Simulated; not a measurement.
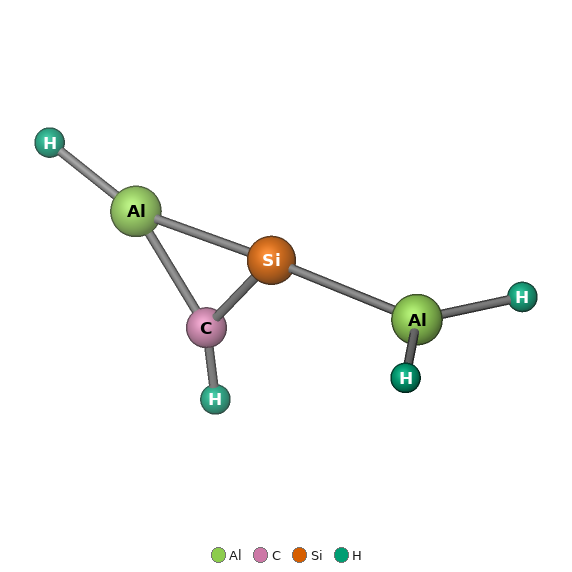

The computed structure is the end point of a PBE0-D4/def2-TZVP optimisation. No frequency run is at hand to confirm it as a minimum. Level of theory: RKS PBE0-D4/def2-TZVPP.

What does the calculation give?

The species is CH₄Al₂Si.
- HOMO energy (Kohn–Sham orbital): −6.12 eV
- LUMO energy (Kohn–Sham orbital): −2.27 eV
- HOMO–LUMO gap: 3.85 eV
- dispersion correction: −16.3 kJ/mol

Timing: the PBE0-D4/def2-TZVPP run behind this (8 atoms in its input) took 4.2 s on 2 threads of Arm Neoverse V2. The host was shared, and the program was a development build.
